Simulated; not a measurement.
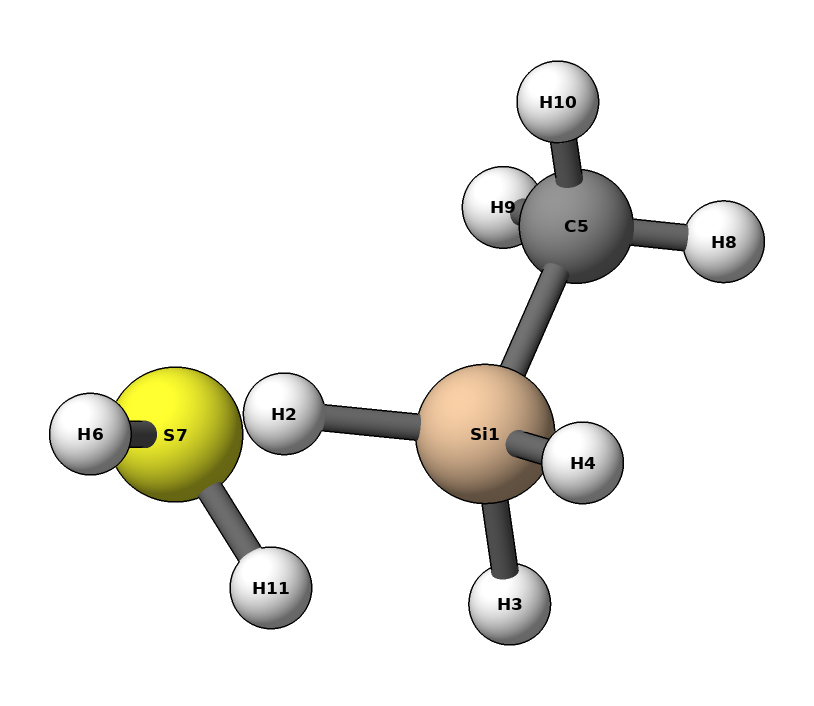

The questions are on Mulliken charges. The geometry was computed by an optimisation with PBE0-D4/def2-TZVP. No frequency run is at hand to confirm it as a minimum. Method: RKS PBE0-D4/def2-TZVP.

Give the Mulliken charges atom by atom.

```
atom  value (e)
 Si1       0.13
  H2      −0.04
  H3      −0.04
  H4      −0.03
  C5      −0.48
  H6       0.18
  S7      −0.34
  H8       0.14
  H9       0.15
 H10       0.14
 H11       0.18
```

Mulliken values depend strongly on the basis set and can even reverse the polarity of a bond.

The PBE0-D4/def2-TZVP run behind this (11 atoms in its input) took 43 s (wall time) on 4 threads of Arm Neoverse V2. The host was shared with other jobs. The program was a development build.
